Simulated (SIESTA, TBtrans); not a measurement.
# Green-function transport: 1,2-ethanedithiolate between adatoms on two Pt(111) faces, 3 x 3 cell, first of a series, part 3 of 3

How does the conductance change along a series of junctions, the first being 1,2-ethanedithiolate between adatoms on two Pt(111) faces, 3 x 3 cell? The current runs along the third cell vector; the first and last atoms are layers of the leads.

SIESTA 5.4.2 and TBtrans 5.4.2; PBEsol, numerical atomic orbitals (SZP), PseudoDojo norm-conserving files converted to PSML; Green functions with half-infinite leads (the session's first sound run).

So far, conductance (G₀): step 4 (T(E) at 0 V, 82 atoms, case carbon atoms 2) 0.170. Also open channels of the lead: step 4 16.2.

## Step 6: Transmission at zero bias, 88 atoms, case carbon atoms 4

This step: PBEsol, numerical atomic orbitals (SZP), PseudoDojo norm-conserving files converted to PSML; Hamiltonian of the periodic cell between leads' self-energies (TBtrans 5.4.2).

TBT.fdf

```
TS.Voltage 0 eV
TBT.HS DEV.TSHS
%block TBT.k
  4 0 0 0.0
  0 4 0 0.0
  0 0 1 0.0
%endblock TBT.k
%block TBT.Contour.line
  from -1.02 eV to 1.02 eV
  delta 0.04 eV
  method mid-rule
%endblock TBT.Contour.line
TBT.T.Bulk true
TBT.DOS.Gf true
TBT.T.Eig 3
TBT.Elecs.Eta 0.0001 eV
%include DEV.fdf
```

The run is started by

```console
> OMP_NUM_THREADS=1 mpirun -n 4 tbtrans TBT.fdf > s1.tbt0.out
```

Log:

```text
[set-up: chosen lines alone; mixer, timer, moment and ruler lines and repeats of a warning are left out throughout]
                           *  WELCOME TO TBtrans  *
reinit: Reading from file TBT.fdf
reinit: System Label: DEV
tbt: Number of transport k-points = 10
tbt: Electronic temperature (reference)             =  300.0000 K
tbt: No applied bias
tbt:           >> Electrodes <<
tbt: >> Left
tbt:   Chemical shift                               =    0.000000 eV
tbt:   Electronic temperature                       =  300.000000 K
[...]
tbt:   Electronic temperature                       =  300.000000 K
tbt:   Electrode self-energy imaginary Eta          =  0.1000E-03 eV
ts:              >> TBtrans contour <<
 Left principal cell is perfect!
 Right principal cell is perfect!
Region (34): [A]-device
  [ 28 -- 61 ]
  [ 1 -- 27 ]
  [ 28 -- 35 ]
  [ 62 -- 88 ]
  [ 43 -- 61 ]
Region (3): [TRI] device region
tbt: [memory] sum of electrode and sparse: 32.952 MB
tbt: Estimated file size of DEV.TBT.nc: 2.062 MB
[...]
Currents (ensure entire Fermi function window):
Left -> Right, V [V] / I [A]:  0.00000     V /  0.00000     A
Left -> Right, V [V] / P [W]:  0.00000     V /  0.00000     W
```

Elapsed: 9.5 min, on 4 MPI ranks of Arm Neoverse V1, shared host; peak memory 0.43 GiB.

One spin. Transmission against energy, zero at the Fermi level:

```
energy (eV)  transmission
     -1.000        0.0537
     -0.920        0.0586
     -0.800        0.0971
     -0.720        0.0795
     -0.600         0.151
     -0.520         0.187
     -0.400         0.316
     -0.320         0.480
     -0.200         0.612
     -0.120         0.529
      0.000         0.188
      0.120        0.0810
      0.200        0.0435
      0.320        0.0140
      0.400       0.00632
      0.480       0.00388
      0.600       0.00249
      0.720       0.00161
      0.800       0.00112
      0.880        8.8e-4
      1.000        6.9e-4
```

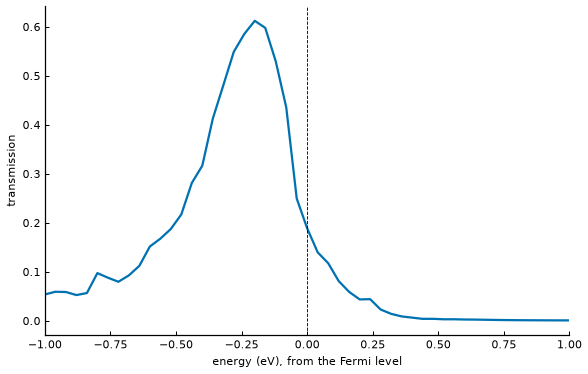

Transmission, plotted against energy.

The conductance is 0.207 G0, 22 % over that of the case carbon atoms 2. That is a thermal mean; T at the Fermi level itself gives 0.188 G0. At the Fermi level one eigenchannel carries it, with T = 0.19 (means over the transverse mesh). The thermopower is positive, since T(E) falls through the Fermi level.

## Step 7: The junction at zero bias, 94 atoms, case carbon atoms 6

This step: PBEsol, numerical atomic orbitals (SZP), PseudoDojo norm-conserving files converted to PSML; periodic run of the junction (SIESTA 5.4.2).

System of this step: 1,6-hexanedithiolate between adatoms on two Pt(111) faces, 3 x 3 cell. The cell holds 94 atoms: 74 Pt, 2 S, 12 H and 6 C. Cell: a = 8.422 Å, b = 8.422 Å, c = 32.776 Å, α = 90.0°, β = 90.0°, γ = 60.0°. Regions: left electrode layer, 27 atoms (27 Pt); scattering region, 40 atoms (20 Pt, 2 S, 12 H and 6 C); right electrode layer, 27 atoms (27 Pt). The structure's axis is c.

Changed here: carbon atoms 6.

DEV.fdf

```
SystemLabel DEV
NumberOfAtoms 94
NumberOfSpecies 4
%block ChemicalSpeciesLabel
  1 78 Pt
  2 16 S
  3 1 H
  4 6 C
%endblock ChemicalSpeciesLabel
LatticeConstant 1.0 Ang
%block LatticeVectors
  8.421642 0.000000 0.000000
  4.210821 7.293356 0.000000
  0.000000 0.000000 32.775552
%endblock LatticeVectors
AtomicCoordinatesFormat Ang
%block AtomicCoordinatesAndAtomicSpecies
  0.000000 0.000000 1.146040 1
  1.403607 2.431119 1.146040 1
  2.807214 4.862237 1.146040 1
  2.807214 0.000000 1.146040 1
  4.210821 2.431119 1.146040 1
  5.614428 4.862237 1.146040 1
  5.614428 0.000000 1.146040 1
  7.018035 2.431119 1.146040 1
  8.421642 4.862237 1.146040 1
  1.403607 0.810373 3.438121 1
  2.807214 3.241491 3.438121 1
  4.210821 5.672610 3.438121 1
  4.210821 0.810373 3.438121 1
  5.614428 3.241491 3.438121 1
  7.018035 5.672610 3.438121 1
  7.018035 0.810373 3.438121 1
  8.421642 3.241491 3.438121 1
  9.825249 5.672610 3.438121 1
  2.807214 1.620746 5.730201 1
  4.210821 4.051864 5.730201 1
  5.614428 6.482983 5.730201 1
  5.614428 1.620746 5.730201 1
  7.018035 4.051864 5.730201 1
  8.421642 6.482983 5.730201 1
  8.421642 1.620746 5.730201 1
  9.825249 4.051864 5.730201 1
  11.228856 6.482983 5.730201 1
  4.210821 2.431119 7.793074 1
  5.382332 2.962692 9.759650 2
  3.658694 3.740667 11.234587 3
[... 58 atom lines left out ...]
  5.614428 1.620746 31.629512 1
  7.018035 4.051864 31.629512 1
  8.421642 6.482983 31.629512 1
  8.421642 1.620746 31.629512 1
  9.825249 4.051864 31.629512 1
  11.228856 6.482983 31.629512 1
%endblock AtomicCoordinatesAndAtomicSpecies
XC.Functional GGA
XC.Authors PBEsol
PAO.BasisSize SZP
PAO.EnergyShift 0.01 Ry
PAO.SplitNorm 0.15
Mesh.Cutoff 300 Ry
ElectronicTemperature 300 K
Spin non-polarized
MaxSCFIterations 200
SCF.MustConverge true
SCF.DM.Tolerance 0.0001
SCF.H.Tolerance 0.001 eV
SCF.Mixer.Method Pulay
SCF.Mixer.Weight 0.05
SCF.Mixer.History 10
WriteMullikenPop 1
%block kgrid.MonkhorstPack
  4 0 0 0.0
  0 4 0 0.0
  0 0 2 0.0
%endblock kgrid.MonkhorstPack
%block TS.Elecs
  Left
  Right
%endblock TS.Elecs
%block TS.Elec.Left
  HS ELEC.TSHS
  chemical-potential Left
  semi-inf-direction -A3
  electrode-position 1
  bulk false
  Eta 0.0001 eV
  Out-of-core true
  tbt.Out-of-core false
%endblock TS.Elec.Left
%block TS.Elec.Right
  HS ELEC.TSHS
  chemical-potential Right
  semi-inf-direction +A3
  electrode-position end -1
  bulk false
  Eta 0.0001 eV
  Out-of-core true
  tbt.Out-of-core false
%endblock TS.Elec.Right
%block TS.ChemPots
  Left
  Right
%endblock TS.ChemPots
%block TS.ChemPot.Left
  mu V/2
  contour.eq
    begin
      C-Left
      T-Left
    end
%endblock TS.ChemPot.Left
%block TS.Contour.C-Left
  part circle
  from -120.0 eV + V/2 to -10 kT + V/2
  points 40
  method g-legendre
%endblock TS.Contour.C-Left
%block TS.Contour.T-Left
  part tail
  from prev to inf
  points 10
  method g-fermi
%endblock TS.Contour.T-Left
%block TS.ChemPot.Right
  mu -V/2
  contour.eq
    begin
      C-Right
      T-Right
    end
%endblock TS.ChemPot.Right
%block TS.Contour.C-Right
  part circle
  from -120.0 eV - V/2 to -10 kT - V/2
  points 40
  method g-legendre
%endblock TS.Contour.C-Right
%block TS.Contour.T-Right
  part tail
  from prev to inf
  points 10
  method g-fermi
%endblock TS.Contour.T-Right
TS.Elecs.Neglect.Principal true
TS.Contours.Eq.Pole 2.5 eV
%block TS.Contours.nEq
  neq
%endblock TS.Contours.nEq
%block TS.Contour.nEq.neq
  part line
  from -|V|/2 - 5 kT to |V|/2 + 5 kT
  delta 0.02 eV
  method mid-rule
%endblock TS.Contour.nEq.neq
SaveElectrostaticPotential true
DM.UseSaveDM true
SolutionMethod diagon
TS.HS.Save true
```

Atom lines that are left out differ too.

The run is started by

```console
> OMP_NUM_THREADS=1 mpirun -n 4 siesta DEV.fdf > s2.scf0.out
```

Log:

```text
[...]
initatomlists: Number of atoms, orbitals, and projectors:     94  1082  2512
siesta: k-grid: Number of k-points = 23
Attempting to read DM from file... Failed...
InitMesh: MESH = 80 x 80 x 360 = 2304000
[...]
iscf     Eharris(eV)        E_KS(eV)     FreeEng(eV)     dDmax    Ef(eV) dHmax(eV)
[...]
scf:   31  -264532.141610  -264532.141614  -264532.498764  0.000048 -3.454073  0.001991
   scf:   32  -264532.141611  -264532.141613  -264532.498764  0.000054 -3.454068  0.001786
   scf:   33  -264532.141614  -264532.141613  -264532.498765  0.000020 -3.454056  0.001564
   scf:   34  -264532.141624  -264532.141619  -264532.498765  0.000031 -3.454129  0.000847
[...]
SCF Convergence by DM+H criterion
max |DM_out - DM_in|         :     0.0000310271
max |H_out - H_in|      (eV) :     0.0008465220
SCF cycle converged after 34 iterations
siesta:         Total = -264532.141619
siesta:         Fermi =      -3.454129
dhscf: Vacuum level (max, mean) =    1.818473    1.236316 eV
Job completed
```

Wall time 23 min (4 MPI ranks); peak memory 1.6 GiB.

The largest force on an atom between the electrode layers is 2.8 eV/Å, so this geometry lies well off its minimum at this level.

## Step 8: T(E) at 0 V, 94 atoms, case carbon atoms 6

This step: PBEsol, numerical atomic orbitals (SZP), PseudoDojo norm-conserving files converted to PSML; Hamiltonian of the periodic cell between leads' self-energies (TBtrans 5.4.2).

TBT.fdf is that of step 6.

The run is started by

```console
> OMP_NUM_THREADS=1 mpirun -n 4 tbtrans TBT.fdf > s2.tbt0.out
```

Log:

```text
[set-up: chosen lines alone; mixer, timer, moment and ruler lines and repeats of a warning are left out throughout]
                           *  WELCOME TO TBtrans  *
reinit: Reading from file TBT.fdf
reinit: System Label: DEV
tbt: Number of transport k-points = 10
tbt: Electronic temperature (reference)             =  300.0000 K
tbt: No applied bias
tbt:           >> Electrodes <<
tbt: >> Left
tbt:   Chemical shift                               =    0.000000 eV
tbt:   Electronic temperature                       =  300.000000 K
[...]
tbt:   Electronic temperature                       =  300.000000 K
tbt:   Electrode self-energy imaginary Eta          =  0.1000E-03 eV
ts:              >> TBtrans contour <<
 Left principal cell is perfect!
 Right principal cell is perfect!
Region (40): [A]-device
  [ 28 -- 67 ]
  [ 1 -- 27 ]
  [ 28 -- 32 ]
  [ 68 -- 94 ]
  [ 49 -- 67 ]
Region (4): [TRI] device region
tbt: [memory] sum of electrode and sparse: 33.249 MB
tbt: Estimated file size of DEV.TBT.nc: 2.129 MB
[...]
Currents (ensure entire Fermi function window):
Left -> Right, V [V] / I [A]:  0.00000     V /  0.00000     A
Left -> Right, V [V] / P [W]:  0.00000     V /  0.00000     W
```

The job ended after 9.5 min (4 MPI ranks; peak memory 0.42 GiB).

One spin. Table of transmission by energy, zero at the Fermi level:

| energy (eV) | transmission |
| --- | --- |
| -1.000 | 0.00417 |
| -0.920 | 0.00451 |
| -0.800 | 0.00613 |
| -0.720 | 0.00449 |
| -0.600 | 0.00444 |
| -0.520 | 0.00425 |
| -0.400 | 0.00608 |
| -0.320 | 0.00812 |
| -0.200 | 0.0153 |
| -0.120 | 0.0199 |
| -0.080 | 0.0265 |
| 0.000 | 0.0185 |
| 0.120 | 0.00622 |
| 0.200 | 0.00375 |
| 0.320 | 0.00192 |
| 0.400 | 0.00127 |
| 0.480 | 0.00101 |
| 0.600 | 0.00133 |
| 0.720 | 8.7e-4 |
| 0.800 | 5.5e-4 |
| 0.880 | 4.5e-4 |
| 1.000 | 3.7e-4 |

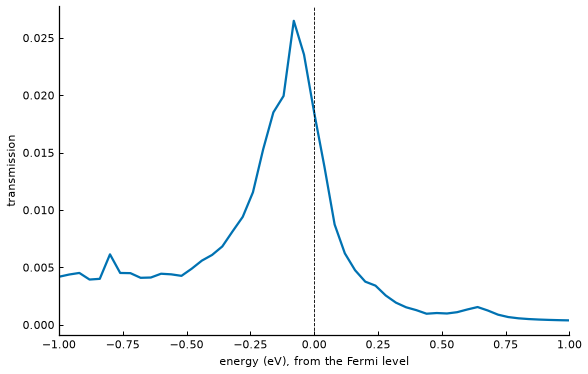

Transmission, plotted against energy.

The conductance is 0.0181 G0, 0.11 times that of the case carbon atoms 2. At the Fermi level one eigenchannel carries it, with T = 0.018 (means over the transverse mesh).

## Step 9: Self-consistent junction, 0 V, 100 atoms, case carbon atoms 8

This step: PBEsol, numerical atomic orbitals (SZP), PseudoDojo norm-conserving files converted to PSML; periodic run of the junction (SIESTA 5.4.2).

System of this step: 1,8-octanedithiolate between adatoms on two Pt(111) faces, 3 x 3 cell. The cell holds 100 atoms: 74 Pt, 2 S, 16 H and 8 C. Its edges and angles: a = 8.422 Å, b = 8.422 Å, c = 34.904 Å, α = 90.0°, β = 90.0°, γ = 60.0°. Regions: left electrode layer, 27 atoms (27 Pt); scattering region, 46 atoms (20 Pt, 2 S, 16 H and 8 C); right electrode layer, 27 atoms (27 Pt). The structure's axis is c.

Changed here: carbon atoms 8.

DEV.fdf, as its differences from that of step 7:

```diff
@@ -1,3 +1,3 @@
 SystemLabel DEV
-NumberOfAtoms 94
+NumberOfAtoms 100
 NumberOfSpecies 4
@@ -13,3 +13,3 @@
   4.210821 7.293356 0.000000
-  0.000000 0.000000 32.775552
+  0.000000 0.000000 34.903914
 %endblock LatticeVectors
@@ -45,11 +45,11 @@
   4.210821 2.431119 7.793074 1
-  5.382332 2.962692 9.759650 2
-  3.658694 3.740667 11.234587 3
-[... 58 atom lines left out ...]
-  5.614428 1.620746 31.629512 1
-  7.018035 4.051864 31.629512 1
-  8.421642 6.482983 31.629512 1
-  8.421642 1.620746 31.629512 1
-  9.825249 4.051864 31.629512 1
-  11.228856 6.482983 31.629512 1
+  2.557929 2.299848 9.458336 2
+  3.232983 0.589957 10.999211 3
+[... 64 atom lines left out ...]
+  5.614428 1.620746 33.757874 1
+  7.018035 4.051864 33.757874 1
+  8.421642 6.482983 33.757874 1
+  8.421642 1.620746 33.757874 1
+  9.825249 4.051864 33.757874 1
+  11.228856 6.482983 33.757874 1
 %endblock AtomicCoordinatesAndAtomicSpecies
```

Atom lines that are left out differ too.

The run is started by

```console
> OMP_NUM_THREADS=1 mpirun -n 4 siesta DEV.fdf > s3.scf0.out
```

Log:

```text
[...]
initatomlists: Number of atoms, orbitals, and projectors:    100  1116  2548
siesta: k-grid: Number of k-points = 23
Attempting to read DM from file... Failed...
InitMesh: MESH = 80 x 80 x 384 = 2457600
[...]
iscf     Eharris(eV)        E_KS(eV)     FreeEng(eV)     dDmax    Ef(eV) dHmax(eV)
[...]
scf:   31  -264918.412871  -264918.412865  -264918.768006  0.000052 -3.541227  0.002060
   scf:   32  -264918.412877  -264918.412871  -264918.768007  0.000067 -3.541194  0.001472
   scf:   33  -264918.412873  -264918.412872  -264918.768008  0.000024 -3.541157  0.001040
   scf:   34  -264918.412867  -264918.412870  -264918.768008  0.000019 -3.541091  0.000507
[...]
SCF Convergence by DM+H criterion
max |DM_out - DM_in|         :     0.0000185364
max |H_out - H_in|      (eV) :     0.0005065678
SCF cycle converged after 34 iterations
siesta:         Total = -264918.412870
siesta:         Fermi =      -3.541091
dhscf: Vacuum level (max, mean) =    1.686002    1.113453 eV
Job completed
```

Run time: 24 min. Hardware: 4 MPI ranks; peak memory 1.6 GiB.

The largest force on an atom between the electrode layers is 2.7 eV/Å, so this geometry lies well off its minimum at this level.

## Step 10: Transmission at zero bias, 100 atoms, case carbon atoms 8

This step: PBEsol, numerical atomic orbitals (SZP), PseudoDojo norm-conserving files converted to PSML; Hamiltonian of the periodic cell between leads' self-energies (TBtrans 5.4.2).

TBT.fdf is that of step 8.

The run is started by

```console
> OMP_NUM_THREADS=1 mpirun -n 4 tbtrans TBT.fdf > s3.tbt0.out
```

Log:

```text
[set-up: chosen lines alone; mixer, timer, moment and ruler lines and repeats of a warning are left out throughout]
                           *  WELCOME TO TBtrans  *
reinit: Reading from file TBT.fdf
reinit: System Label: DEV
tbt: Number of transport k-points = 10
tbt: Electronic temperature (reference)             =  300.0000 K
tbt: No applied bias
tbt:           >> Electrodes <<
tbt: >> Left
tbt:   Chemical shift                               =    0.000000 eV
tbt:   Electronic temperature                       =  300.000000 K
[...]
tbt:   Electronic temperature                       =  300.000000 K
tbt:   Electrode self-energy imaginary Eta          =  0.1000E-03 eV
ts:              >> TBtrans contour <<
 Left principal cell is perfect!
 Right principal cell is perfect!
Region (46): [A]-device
  [ 28 -- 73 ]
  [ 1 -- 27 ]
  [ 28 -- 35 ]
  [ 74 -- 100 ]
  [ 55 -- 73 ]
Region (4): [TRI] device region
tbt: [memory] sum of electrode and sparse: 33.416 MB
tbt: Estimated file size of DEV.TBT.nc: 2.195 MB
[...]
Currents (ensure entire Fermi function window):
Left -> Right, V [V] / I [A]:  0.00000     V /  0.00000     A
Left -> Right, V [V] / P [W]:  0.00000     V /  0.00000     W
```

Elapsed: 9.5 min, on 4 MPI ranks; peak memory 0.43 GiB.

One spin. Transmission against energy, zero at the Fermi level:

```
energy (eV)  transmission
     -1.000       0.00205
     -0.880       0.00243
     -0.760       0.00362
     -0.640       0.00517
     -0.520        0.0102
     -0.400        0.0178
     -0.280        0.0197
     -0.240        0.0198
     -0.160        0.0150
     -0.040       0.00654
      0.000       0.00481
      0.040       0.00354
      0.160       0.00106
      0.280        3.1e-4
      0.400        7.7e-5
      0.520        4.1e-5
      0.640        3.8e-5
      0.760        2.3e-5
      0.880        1.6e-5
      1.000        1.3e-5
```

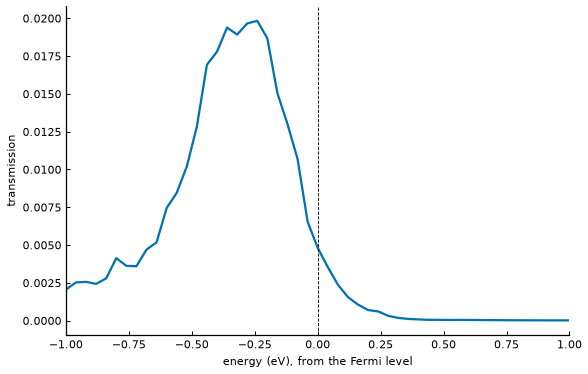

Transmission, plotted against energy.

The conductance is 0.00524 G0, 0.031 times that of the case carbon atoms 2. At the Fermi level one eigenchannel carries it, with T = 0.0048 (means over the transverse mesh). The thermopower is positive, since T(E) falls through the Fermi level.

## Step 11: Side by side

The runs compared:

| case | conductance (G₀) |
| --- | --- |
| carbon atoms 2 | 0.1701 |
| carbon atoms 4 | 0.2075 |
| carbon atoms 6 | 0.01805 |
| carbon atoms 8 | 0.005236 |

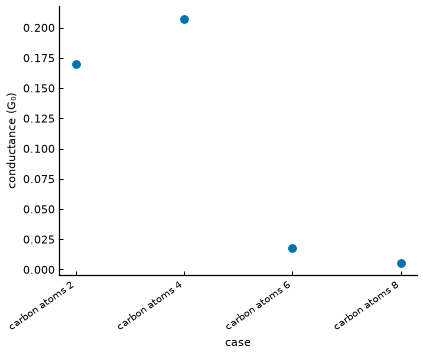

The series as plots.

The runs together. Transmission against energy, zero at the Fermi level:

```csv
energy (eV),carbon atoms 2,carbon atoms 4,carbon atoms 6,carbon atoms 8
-1.000,1.06,0.0537,0.00417,0.00205
-0.800,0.615,0.0971,0.00613,0.00413
-0.720,0.790,0.0795,0.00449,0.00360
-0.600,0.539,0.151,0.00444,0.00745
-0.400,0.399,0.316,0.00608,0.0178
-0.240,0.271,0.585,0.0115,0.0198
-0.200,0.235,0.612,0.0153,0.0187
-0.080,0.185,0.436,0.0265,0.0107
0.000,0.166,0.188,0.0185,0.00481
0.200,0.171,0.0435,0.00375,7.0e-4
0.400,0.0878,0.00632,0.00127,7.7e-5
0.600,0.0594,0.00249,0.00133,4.1e-5
0.800,0.00991,0.00112,5.5e-4,2.0e-5
1.000,0.00675,6.9e-4,3.7e-4,1.3e-5
```

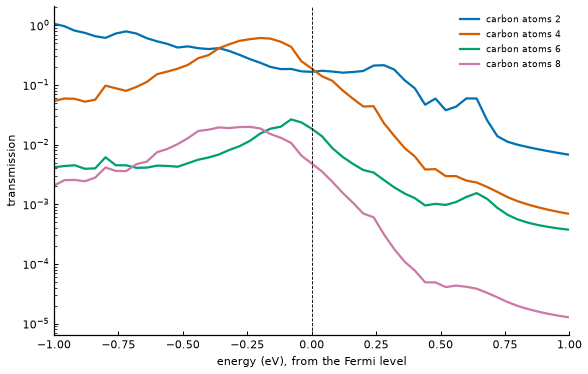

Transmission, plotted against energy.

## Step 12: Trend over the series

This step: conductance over a series of junctions (SIESTA post-processed).

The members are gathered to read the trend.

The conductance by carbon atoms:

```
carbon atoms  conductance (G0 = 2e²/h, a cell)
        2.00                             0.170
        4.00                             0.207
        6.00                            0.0181
        8.00                           0.00524
```

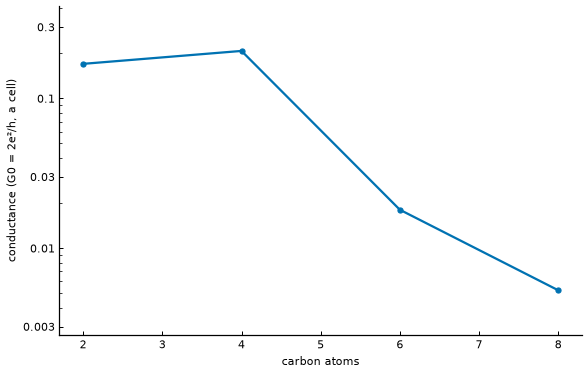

Conductance against carbon atoms.

## Step 13: Summary of results

- conductance, carbon atoms 2: 0.170 G₀
- conductance, carbon atoms 8: 0.00524 G₀

The conductance goes from 0.170 to 0.00524 G0 as the number of carbon atoms goes from 2 to 8, not monotonically: its largest value, 0.207 G0, lies at 4 and its least, 0.00524 G0, at 8. Past the first member it decays as exp(−βx) with β = 0.920 per carbon atom, though the points scatter about that line. By hand from the second and last members: ln(0.207 / 0.00524) / (8 − 4) = 0.920. The geometry stands as built, unrelaxed; at zero bias the first case bears forces up to 2.8 eV/Å on atoms away from the electrode layers. Semilocal functionals misplace molecular levels, as a rule towards the Fermi level. The lower face lies in the electrode layer itself, so the junction's own Hamiltonian is kept there and the leads enter by their self-energies alone. The transverse mesh and the energy step were not refined, so the conductance is not shown to be converged. Spin-orbit coupling is left out. Of the session's 16 records, 6 are not shown: repeated electrode runs and relaxations, cycles of the same form as earlier ones, some side tests of settings, or summaries that rest on unsound runs.

[Logs are printed without paths, hosts, clocks, repeated set-up lines and the standing remarks that a program may print on its own settings, such as how far it seeks lower states.]

[Hosts, paths, dates, database ids (printed as entryN), source tags and the programs' standing remarks are cut or masked in the printed files.]

[The hand estimate by Mott's formula is printed only where it lies within 25 % of the full integral.]
